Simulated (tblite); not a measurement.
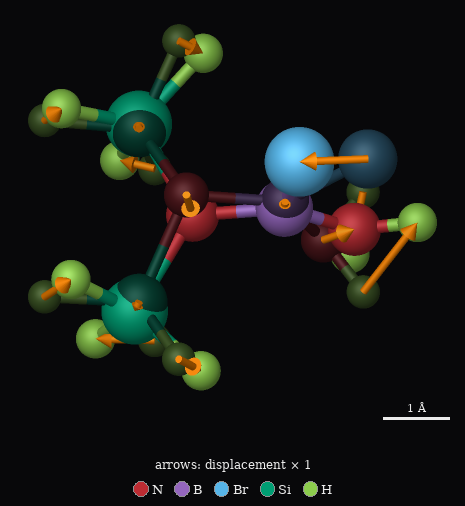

This is a relaxation of BSi2N2H8Br (charge +1, multiplicity 2). The starting structure is drawn faded, the final one solid; orange arrows show the displacements, at their true length. The two geometries are superimposed by the best rigid fit.

The picture is a ball-and-stick view, seen at a tilt.

Theory: tblite, GFN2-xTB geometry optimisation, gas phase. 

Question: What happened in the run?

Answer: The atom that moves furthest after the best rigid fit is an H atom (1.40 Å). By element the largest moves are H 1.40 Å, Br 1.06 Å, N 0.75 Å, Si 0.17 Å, B 0.16 Å. Among the contacts that change: B–N 1.521 → 1.364 Å, B–Br 2.021 → 1.931 Å, B–N 1.525 → 1.441 Å, H–N 1.042 → 1.008 Å. Bond angles that change, for instance: B–N–H 107.5° → 124.4°, B–N–H 107.4° → 123.5°, Si–N–Si 108.6° → 122.3°. After 115 geometry steps the energy has fallen by 1.972 eV.

The GFN2-xTB geometry optimisation behind this (14 atoms in its input) took 0.84 s of wall time on one thread of Arm Neoverse V2, with a peak memory of 0.18 GiB. The host was shared with other jobs, which can slow a run.
